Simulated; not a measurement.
# Dielectric response of CaO (110) films, part 3 of 5

Wanted: ε of rocksalt CaO (110) by finite fields on slabs, and the band edges against the vacuum where run.

Plane-wave DFT, PBEsol, built-in PAW.

So far, gap on the k-mesh (eV): step 2 (relaxation, 10 atoms, units 5) 2.15; step 4 (applied field, field 0.05 V/Å) 2.11; step 5 (applied field, field -0.05 V/Å) 2.11; step 7 (field 0.05 V/Å, other threshold, other force threshold) 2.14; step 8 (field -0.05 V/Å, other threshold, other force threshold) 2.14.

## 10. Relaxation, 16 atoms, units 8

This step: plane-wave DFT, PBEsol, built-in PAW.

System of this step: CaO (110), 8 units. The cell holds 16 atoms: 8 Ca and 8 O. Its edges and angles: a = 3.401 Å, b = 4.810 Å, c = 29.904 Å, α = 90.0°, β = 90.0°, γ = 90.0°. It derives from CaO (rocksalt CaO). Vacuum lies along c.

The next thickness, treated alike, so that differences show the interior and the faces cancel.

Input file input.yaml:

```yaml
crystal:
  lattice:
    - [3.40118362, 0.0, 0.0]
    - [0.0, 4.81, 0.0]
    - [0.0, 0.0, 29.9041426613]
  atoms:
    - { symbol: Ca, position: [0.5, 0.5, 0.3009616461] }
    - { symbol: O, position: [0.5, 0.0, 0.3009616461] }
    - { symbol: Ca, position: [0.0, 0.0, 0.3578297472] }
    - { symbol: O, position: [0.0, 0.5, 0.3578297472] }
    - { symbol: Ca, position: [0.5, 0.5, 0.4146978483] }
    - { symbol: O, position: [0.5, 0.0, 0.4146978483] }
    - { symbol: Ca, position: [0.0, 0.0, 0.4715659494] }
    - { symbol: O, position: [0.0, 0.5, 0.4715659494] }
    - { symbol: Ca, position: [0.5, 0.5, 0.5284340506] }
    - { symbol: O, position: [0.5, 0.0, 0.5284340506] }
    - { symbol: Ca, position: [0.0, 0.0, 0.5853021517] }
    - { symbol: O, position: [0.0, 0.5, 0.5853021517] }
    - { symbol: Ca, position: [0.5, 0.5, 0.6421702528] }
    - { symbol: O, position: [0.5, 0.0, 0.6421702528] }
    - { symbol: Ca, position: [0.0, 0.0, 0.6990383539] }
    - { symbol: O, position: [0.0, 0.5, 0.6990383539] }
kpoints:
  mp_grid: { grid: [8, 6, 1] }
hamiltonian:
  xc: pbesol
scf:
  occupations: { method: fixed }
  convergence: { dr2_threshold: 1.0e-09 }
efield:
  axis: 3
  dipole_correction: true
  ramp_position: 0.97
  ramp_width: 0.06
relax:
  f_tol: 0.003
  max_steps: 100
output:
  write_potential: true
  write_density: true
  volumetric_format: npy
```

Launch:

```bash
$ dft run input.yaml --threads 4 --pin off --max-ram 12288MiB --backend cpu --events-out ev --progress --plain --runs-dir out
```

Numbers of over 12 decimals in the logs are rounded to 6 here.

Log:

```text
[...]
Crystal: 16 atoms, lattice volume = 489.223 Å³
Basis set: ecut = 420 eV, 9529 PW (Γ), exchange–correlation on 48×72×400 points (8 copies of the dense FFT grid, shifted against one another)
Bands: 80, of which v1, the nominal top of the filled ones, is band 64 counted from 1 (63 counted from 0)
Symmetry: 4 space group operations
k-points: 20 of 48
[...]
- { symbol: Ca, position: [0.5, 0.5, 0.528537] }
    - { symbol: O, position: [0.5, 0.0, 0.529223] }
    - { symbol: Ca, position: [0.0, 0.0, 0.583274] }
    - { symbol: O, position: [0.0, 0.5, 0.582476] }
    - { symbol: Ca, position: [0.5, 0.5, 0.642580] }
    - { symbol: O, position: [0.5, 0.0, 0.643410] }
    - { symbol: Ca, position: [0.0, 0.0, 0.692608] }
    - { symbol: O, position: [0.0, 0.5, 0.691363] }
[key lines of the parts left out:]
SCF converged after 7 iterations
Free energy (F): -18861.586835 eV
Fermi energy:    1.628955 eV
Dipole field:    D = -0.000000 V/Å  (p = -0.000000 e·Å, saw-weighted, corrected)
Work function:   Φ+ = 3.7137 eV   Φ− = 3.7137 eV
```

The job ended after 2.3 min (4 threads of Arm Neoverse V1, shared host; peak memory 1.3 GiB; 9.2 min of CPU time).

The steps of the relaxation:

```csv
step,energy less that of the first step (eV),largest force component (eV/Å)
1,0.0000,0.9366
2,-0.4046,0.4430
3,-0.4484,0.2992
4,-0.4736,0.0839
5,-0.4750,0.0475
6,-0.4755,0.0031
7,-0.4755,0.0003
```

The run keeps the 4 symmetry operations that it works with, so distortions that break them were not tested.

The atoms that moved most (Å):

```csv
atom,dx,dy,dz,length
O2,0.000,0.000,0.230,0.230
O16,0.000,0.000,-0.230,0.230
Ca1,0.000,0.000,0.192,0.192
Ca15,0.000,0.000,-0.192,0.192
O12,0.000,0.000,-0.085,0.085
O6,0.000,0.000,0.085,0.085
Ca11,0.000,0.000,-0.061,0.061
Ca5,0.000,0.000,0.061,0.061
```

The relaxation took 7 steps and lowered the energy by 0.48 eV; the largest force on the free atoms ends at 2.7e-4 eV/Å.

The gap is 2.41 eV, with the valence edge 3.71 eV and the conduction edge 1.30 eV under the upper vacuum level.

## 11. Single point on the relaxed film, 16 atoms, units 8

The next thickness, treated alike, so that differences show the interior and the faces cancel.

Input file input.yaml:

```yaml
crystal:
  lattice:
    - [3.40118362, 0.0, 0.0]
    - [0.0, 4.81, 0.0]
    - [0.0, 0.0, 29.9041426613]
  atoms:
    - { symbol: Ca, position: [0.5, 0.5, 0.3073924322] }
    - { symbol: O, position: [0.5, 0.0, 0.3086365427] }
    - { symbol: Ca, position: [0.0, 0.0, 0.3574195852] }
    - { symbol: O, position: [0.0, 0.5, 0.3565899947] }
    - { symbol: Ca, position: [0.5, 0.5, 0.4167262659] }
    - { symbol: O, position: [0.5, 0.0, 0.4175239744] }
    - { symbol: Ca, position: [0.0, 0.0, 0.4714628988] }
    - { symbol: O, position: [0.0, 0.5, 0.470777025] }
    - { symbol: Ca, position: [0.5, 0.5, 0.5285371002] }
    - { symbol: O, position: [0.5, 0.0, 0.5292229743] }
    - { symbol: Ca, position: [0.0, 0.0, 0.5832737338] }
    - { symbol: O, position: [0.0, 0.5, 0.5824760251] }
    - { symbol: Ca, position: [0.5, 0.5, 0.6425804149] }
    - { symbol: O, position: [0.5, 0.0, 0.6434100065] }
    - { symbol: Ca, position: [0.0, 0.0, 0.6926075682] }
    - { symbol: O, position: [0.0, 0.5, 0.6913634581] }
kpoints:
  mp_grid: { grid: [8, 6, 1] }
hamiltonian:
  xc: pbesol
scf:
  occupations: { method: fixed }
  convergence: { dr2_threshold: 1.0e-09 }
efield:
  axis: 3
  dipole_correction: true
  ramp_position: 0.97
  ramp_width: 0.06
output:
  eigenvalues: true
  write_potential: true
  write_density: true
  volumetric_format: npy
  elf: true
```

Log:

```text
[...]
Crystal: 16 atoms, lattice volume = 489.223 Å³
Basis set: ecut = 420 eV, 9529 PW (Γ)
Bands: 80, of which v1, the nominal top of the filled ones, is band 64 counted from 1 (63 counted from 0)
Symmetry: 4 space group operations
k-points: 20 of 48
[...]
k-point 0: bands = [... 60 lower, 1.2480, 1.2581, 1.6094, 1.6288, 4.0372, 4.0616, 5.0129, 5.3265, ... 12 higher]
  k-point 1: bands = [... 60 lower, 1.1196, 1.1263, 1.5745, 1.5906, 4.1948, 4.2122, 5.1085, 5.5005, ... 12 higher]
  k-point 2: bands = [... 60 lower, 1.0790, 1.0865, 1.5086, 1.5172, 4.5506, 4.5625, 5.3780, 5.7627, ... 12 higher]
  k-point 19: bands = [... 60 lower, 0.7912, 0.7912, 1.2198, 1.2198, 5.8307, 5.8307, 7.2056, 7.2056, ... 12 higher]
[key lines of the parts left out:]
SCF converged after 11 iterations
Free energy (F): -18861.587001 eV
Fermi energy:    1.628837 eV
Dipole field:    D = 0.000000 V/Å  (p = 0.000000 e·Å, saw-weighted, corrected)
Work function:   Φ+ = 3.7140 eV   Φ− = 3.7140 eV
```

It took 35 s on 4 threads; peak memory 1.5 GiB; 2.3 min of CPU time.

The gap is 2.41 eV, with the valence edge 3.71 eV and the conduction edge 1.31 eV under the upper vacuum level.

## 12. Single point, 16 atoms, units 8, field 0.05 V/Å

Changes to input.yaml since step 11:

```diff
@@ -28,3 +28,3 @@
   occupations: { method: fixed }
-  convergence: { dr2_threshold: 1.0e-09 }
+  convergence: { dr2_threshold: 1.0e-10 }
 efield:
@@ -34,4 +34,4 @@
   ramp_width: 0.06
+  amplitude: 0.05
 output:
-  eigenvalues: true
   write_potential: true
@@ -39,2 +39 @@
   volumetric_format: npy
-  elf: true
```

Log:

```text
[...]
Crystal: 16 atoms, lattice volume = 489.223 Å³
Basis set: ecut = 420 eV, 9529 PW (Γ)
Bands: 80, of which v1, the nominal top of the filled ones, is band 64 counted from 1 (63 counted from 0)
Symmetry: 4 space group operations
k-points: 20 of 48
[...]
k-point 0: bands = [... 60 lower, 1.1866, 1.3202, 1.5503, 1.6878, 3.9200, 4.1748, 5.0098, 5.2217, ... 12 higher]
  k-point 1: bands = [... 60 lower, 1.0706, 1.1806, 1.5138, 1.6512, 4.0740, 4.3293, 5.1051, 5.3999, ... 12 higher]
  k-point 2: bands = [... 60 lower, 1.0249, 1.1420, 1.4442, 1.5813, 4.4319, 4.6785, 5.3726, 5.7546, ... 12 higher]
  k-point 19: bands = [... 60 lower, 0.7216, 0.8606, 1.1444, 1.2946, 5.7408, 5.9200, 7.1436, 7.1848, ... 12 higher]
[key lines of the parts left out:]
SCF converged after 15 iterations
Free energy (F): -18861.588244 eV
Fermi energy:    1.687846 eV
Dipole field:    D = 0.018402 V/Å  (p = 0.049752 e·Å, saw-weighted, corrected)
```

The job ended after 42 s (4 threads; peak memory 1.5 GiB).

The dipole is 0.0498 e·Å, and the gap on the mesh 2.232 eV.

## 13. Single point, 16 atoms, units 8, field -0.05 V/Å

Changes to input.yaml since step 12:

```diff
@@ -34,3 +34,3 @@
   ramp_width: 0.06
-  amplitude: 0.05
+  amplitude: -0.05
 output:
```

Log:

```text
[...]
Crystal: 16 atoms, lattice volume = 489.223 Å³
Basis set: ecut = 420 eV, 9529 PW (Γ)
Bands: 80, of which v1, the nominal top of the filled ones, is band 64 counted from 1 (63 counted from 0)
Symmetry: 4 space group operations
k-points: 20 of 48
[...]
k-point 0: bands = [... 60 lower, 1.1866, 1.3202, 1.5503, 1.6878, 3.9200, 4.1748, 5.0098, 5.2217, ... 12 higher]
  k-point 1: bands = [... 60 lower, 1.0706, 1.1806, 1.5138, 1.6512, 4.0740, 4.3293, 5.1051, 5.3999, ... 12 higher]
  k-point 2: bands = [... 60 lower, 1.0249, 1.1420, 1.4442, 1.5813, 4.4319, 4.6785, 5.3726, 5.7546, ... 12 higher]
  k-point 19: bands = [... 60 lower, 0.7216, 0.8606, 1.1444, 1.2946, 5.7408, 5.9200, 7.1436, 7.1848, ... 12 higher]
[key lines of the parts left out:]
SCF converged after 15 iterations
Free energy (F): -18861.588244 eV
Fermi energy:    1.687846 eV
Dipole field:    D = -0.018402 V/Å  (p = -0.049752 e·Å, saw-weighted, corrected)
```

Run time: 42 s. Hardware: 4 threads; peak memory 1.5 GiB; 2.7 min of CPU time.

The dipole is -0.0498 e·Å, and the gap on the mesh 2.232 eV.

## 14. Response with the atoms held, 16 atoms, units 8

This step: plane-wave DFT, PBEsol, built-in PAW; response to a field along the normal, atoms held.

Local field over the applied field, running mean. From the potentials at -0.05 and 0.05 V/Å; running mean over 1.701 Å, taken twice. The local field over applied field by z:

```csv
z (Å),local field over applied field
6,0.961
8,0.552
10,0.186
12,0.279
14,0.254
16,0.252
18,0.281
20,0.184
22,0.584
24,0.966
```

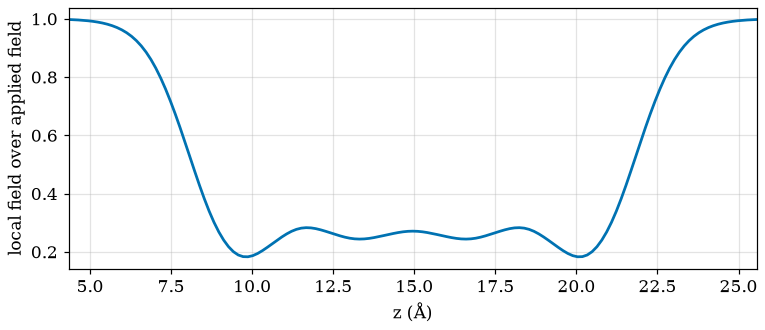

Local field over applied field against z.

The induced dipole is that of a conductor 11.01 Å thick.

## 15. Relaxation, 24 atoms, units 12

This step: plane-wave DFT, PBEsol, built-in PAW.

System of this step: CaO (110), 12 units. The cell holds 24 atoms: 12 Ca and 12 O. Its edges and angles: a = 3.401 Å, b = 4.810 Å, c = 36.707 Å, α = 90.0°, β = 90.0°, γ = 90.0°. It derives from CaO (rocksalt CaO). Vacuum lies along c.

The next thickness, treated alike, so that differences show the interior and the faces cancel.

Input file input.yaml:

```yaml
crystal:
  lattice:
    - [3.40118362, 0.0, 0.0]
    - [0.0, 4.81, 0.0]
    - [0.0, 0.0, 36.7065098963]
  atoms:
    - { symbol: Ca, position: [0.5, 0.5, 0.2451881158] }
    - { symbol: O, position: [0.5, 0.0, 0.2451881158] }
    - { symbol: Ca, position: [0.0, 0.0, 0.2915175493] }
    - { symbol: O, position: [0.0, 0.5, 0.2915175493] }
    - { symbol: Ca, position: [0.5, 0.5, 0.3378469828] }
    - { symbol: O, position: [0.5, 0.0, 0.3378469828] }
    - { symbol: Ca, position: [0.0, 0.0, 0.3841764163] }
    - { symbol: O, position: [0.0, 0.5, 0.3841764163] }
    - { symbol: Ca, position: [0.5, 0.5, 0.4305058498] }
    - { symbol: O, position: [0.5, 0.0, 0.4305058498] }
    - { symbol: Ca, position: [0.0, 0.0, 0.4768352833] }
    - { symbol: O, position: [0.0, 0.5, 0.4768352833] }
    - { symbol: Ca, position: [0.5, 0.5, 0.5231647167] }
    - { symbol: O, position: [0.5, 0.0, 0.5231647167] }
    - { symbol: Ca, position: [0.0, 0.0, 0.5694941502] }
    - { symbol: O, position: [0.0, 0.5, 0.5694941502] }
    - { symbol: Ca, position: [0.5, 0.5, 0.6158235837] }
    - { symbol: O, position: [0.5, 0.0, 0.6158235837] }
    - { symbol: Ca, position: [0.0, 0.0, 0.6621530172] }
    - { symbol: O, position: [0.0, 0.5, 0.6621530172] }
    - { symbol: Ca, position: [0.5, 0.5, 0.7084824507] }
    - { symbol: O, position: [0.5, 0.0, 0.7084824507] }
    - { symbol: Ca, position: [0.0, 0.0, 0.7548118842] }
    - { symbol: O, position: [0.0, 0.5, 0.7548118842] }
kpoints:
  mp_grid: { grid: [8, 6, 1] }
hamiltonian:
  xc: pbesol
scf:
  occupations: { method: fixed }
  convergence: { dr2_threshold: 1.0e-09 }
efield:
  axis: 3
  dipole_correction: true
  ramp_position: 0.97
  ramp_width: 0.06
relax:
  f_tol: 0.003
  max_steps: 100
output:
  write_potential: true
  write_density: true
  volumetric_format: npy
```

Log:

```text
[...]
Crystal: 24 atoms, lattice volume = 600.507 Å³
Basis set: ecut = 420 eV, 11693 PW (Γ), exchange–correlation on 48×72×500 points (8 copies of the dense FFT grid, shifted against one another)
Bands: 120, of which v1, the nominal top of the filled ones, is band 96 counted from 1 (95 counted from 0)
Symmetry: 4 space group operations
k-points: 20 of 48
[...]
- { symbol: Ca, position: [0.5, 0.5, 0.614516] }
    - { symbol: O, position: [0.5, 0.0, 0.614882] }
    - { symbol: Ca, position: [0.0, 0.0, 0.659254] }
    - { symbol: O, position: [0.0, 0.5, 0.658722] }
    - { symbol: Ca, position: [0.5, 0.5, 0.707519] }
    - { symbol: O, position: [0.5, 0.0, 0.708123] }
    - { symbol: Ca, position: [0.0, 0.0, 0.748276] }
    - { symbol: O, position: [0.0, 0.5, 0.747313] }
[key lines of the parts left out:]
SCF converged after 6 iterations
Free energy (F): -28293.985015 eV
Fermi energy:    2.815908 eV
Dipole field:    D = -0.000000 V/Å  (p = -0.000000 e·Å, saw-weighted, corrected)
Work function:   Φ+ = 3.7200 eV   Φ− = 3.7201 eV
```

The job ended after 4.7 min (4 threads; peak memory 2 GiB).

Step by step:

```csv
step,energy less that of the first step (eV),largest force component (eV/Å)
1,0.0000,0.9359
2,-0.4039,0.4337
3,-0.4575,0.2976
4,-0.4803,0.0584
5,-0.4818,0.0034
6,-0.4818,0.0006
```

The run keeps the 4 symmetry operations that it works with, so distortions that break them were not tested.

The atoms that moved most (Å):

```csv
atom,dx,dy,dz,length
O24,0.000,0.000,-0.275,0.275
O2,0.000,0.000,0.275,0.275
Ca23,0.000,0.000,-0.240,0.240
Ca1,0.000,0.000,0.240,0.240
O20,0.000,0.000,-0.126,0.126
O6,0.000,0.000,0.126,0.126
Ca19,0.000,0.000,-0.106,0.106
Ca5,0.000,0.000,0.106,0.106
```

The relaxed structure:

```cif
data_structure
_symmetry_space_group_name_H-M 'P 1'
_symmetry_Int_Tables_number 1
_cell_length_a 3.4012
_cell_length_b 4.8100
_cell_length_c 36.7065
_cell_angle_alpha 90.000
_cell_angle_beta 90.000
_cell_angle_gamma 90.000
_cell_volume 600.51
loop_
_atom_site_label
_atom_site_type_symbol
_atom_site_fract_x
_atom_site_fract_y
_atom_site_fract_z
_atom_site_occupancy
Ca1 Ca 0.50000 0.50000 0.25172 1
O2 O 0.50000 0.00000 0.25269 1
Ca3 Ca 0.00000 0.00000 0.29248 1
O4 O 0.00000 0.50000 0.29188 1
Ca5 Ca 0.50000 0.50000 0.34075 1
O6 O 0.50000 0.00000 0.34128 1
Ca7 Ca 0.00000 0.00000 0.38548 1
O8 O 0.00000 0.50000 0.38512 1
Ca9 Ca 0.50000 0.50000 0.43158 1
O10 O 0.50000 0.00000 0.43185 1
Ca11 Ca 0.00000 0.00000 0.47710 1
O12 O 0.00000 0.50000 0.47689 1
Ca13 Ca 0.50000 0.50000 0.52290 1
O14 O 0.50000 0.00000 0.52311 1
Ca15 Ca 0.00000 0.00000 0.56842 1
O16 O 0.00000 0.50000 0.56815 1
Ca17 Ca 0.50000 0.50000 0.61452 1
O18 O 0.50000 0.00000 0.61488 1
Ca19 Ca 0.00000 0.00000 0.65925 1
O20 O 0.00000 0.50000 0.65872 1
Ca21 Ca 0.50000 0.50000 0.70752 1
O22 O 0.50000 0.00000 0.70812 1
Ca23 Ca 0.00000 0.00000 0.74828 1
O24 O 0.00000 0.50000 0.74731 1
```

Running mean over 1.701 Å of the planar mean; the ramp of the sawtooth is left out. Table of electron's electrostatic potential energy less the highest filled level by z:

```csv
z (Å),electron's electrostatic potential energy less the highest filled level (eV)
5.0,3.72
7.5,3.33
10.0,-5.63
12.5,-4.28
15.0,-4.28
17.5,-4.32
20.0,-4.49
22.5,-4.32
25.0,-3.74
27.5,-4.11
30.0,3.66
32.5,3.72
```

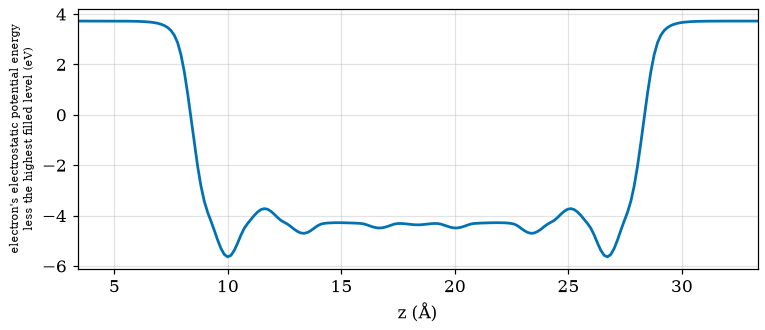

Electron's electrostatic potential energy less the highest filled level, plotted against z.

The relaxation took 6 steps and lowered the energy by 0.48 eV; the largest force on the free atoms ends at 6.1e-4 eV/Å.

The gap is 2.42 eV, with the valence edge 3.72 eV and the conduction edge 1.30 eV under the upper vacuum level.

## 16. Comparing the runs

Times are for 4 threads of Arm Neoverse V1, shared host. The runs compared:

```csv
no.,units,gap by band count (eV),"ionisation energy, upper face (eV)","electron affinity, upper face (eV)",time,memory (GiB)
1,5,2.154,3.579,1.425,56 s,0.89
2,8,2.410,3.714,1.304,2.3 min,1.3
3,12,2.423,3.720,1.297,4.7 min,2.0
```

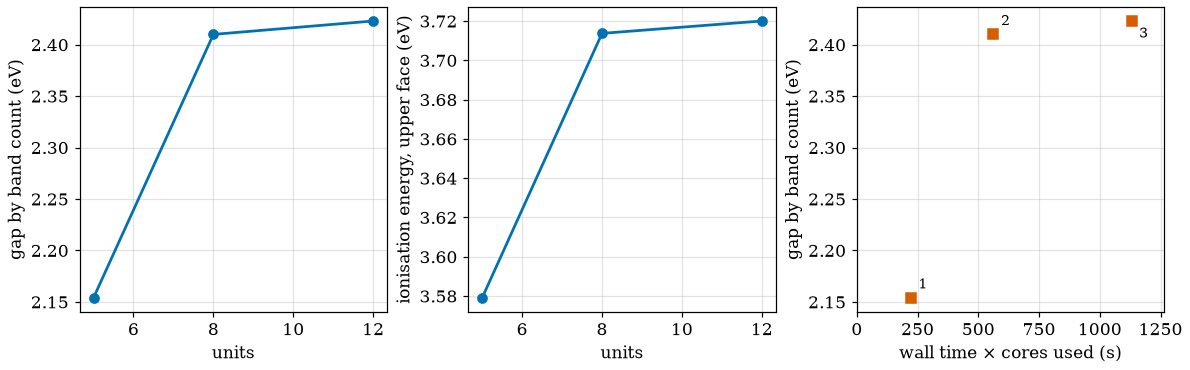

The series as plots; the last panel sets the first result against cost, with the runs numbered as in the table.

The valence density, planar mean (5) oscillates, so the rows of the table below give means over windows of 1 Å about each position, cut where the curve ends. Its maxima inside the range that stand out by 2 % of the span (Å: e/Å³): 9.2: 0.936, 10.6: 0.945, 12.4: 0.941, 14.2: 0.945, 15.6: 0.936. Its minima: 9.9: 0.358, 11.6: 0.226, 13.2: 0.226, 14.9: 0.358.

The runs together. Table of valence density, planar mean by z; means over each step:

```csv
z (Å),5 (e/Å³),8 (e/Å³),12 (e/Å³)
5,3.0e-5,2.6e-5,2.3e-5
6,2.9e-4,2.5e-4,2.3e-4
7,0.00301,0.00269,0.00240
8,0.0662,0.0589,0.0496
9,0.706,0.683,0.659
10,0.542,0.560,0.555
11,0.631,0.638,0.664
12,0.586,0.534,0.502
13,0.457,0.536,0.553
14,0.733,0.744,0.727
15,0.549,0.392,0.402
16,0.581,0.716,0.723
17,0.0322,0.592,0.535
18,0.00182,0.469,0.539
19,1.8e-4,0.692,0.702
20,1.9e-5,0.560,0.424
21,2.0e-6,0.626,0.725
22,0,0.0407,0.493
23,0,0.00210,0.586
24,0,2.0e-4,0.711
```

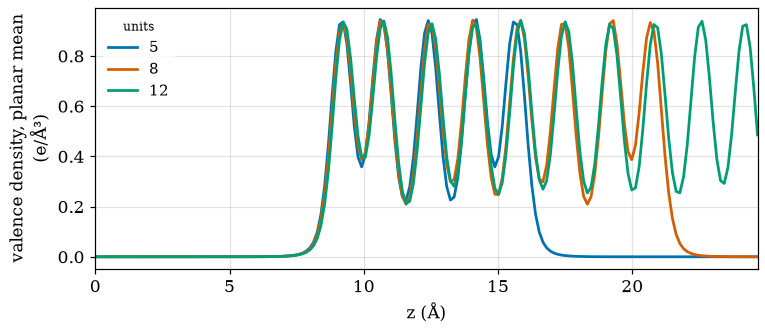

Valence density, planar mean, plotted against z.

(Continued in part 4 of 5.)

[Logs are printed without paths, hosts, clocks, repeated set-up lines and the standing remarks that a program may print on its own settings, such as how far it seeks lower states.]

[Hosts, paths, dates, database ids (printed as entryN), source tags and the programs' standing remarks are cut or masked in the printed files.]

[Maps of the electrostatic potential energy from the program leave out the sawtooth potential of an applied field or a dipole correction, so their vacuum need not be flat; planar profiles and work functions include it.]
